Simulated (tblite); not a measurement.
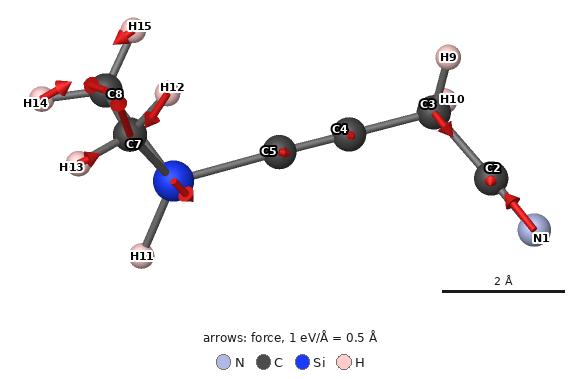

Starting geometry of C$_{6}$H$_{7}$NSi with the computed forces as red arrows. Style: ball-and-stick. Shown at a tilt.

Level of theory: GFN2-xTB geometry optimisation, gas phase in tblite. 

> Is this structure relaxed? If not, where do the atoms go?

It isn't relaxed: the largest force vector, on a C atom, is 2.54 eV/Å. The final displacements follow the starting forces only in part (cosine between the two patterns 0.38). The largest move after the best rigid fit is that of an H atom, 0.16 Å. By element the largest moves are H 0.16 Å, N 0.08 Å, Si 0.06 Å, C 0.06 Å. Among the contacts that change: C–H 1.135 → 1.081 Å, C–Si 1.834 → 1.883 Å, C–C 1.491 → 1.446 Å, C–H 1.108 → 1.081 Å. Among the angles between lasting bonds that change: Si–C–H 114.6° → 120.1°, H–C–H 116.4° → 111.4°, C–C–H 111.1° → 116.0°. The energy falls by 24.2 kJ/mol in 50 geometry steps.
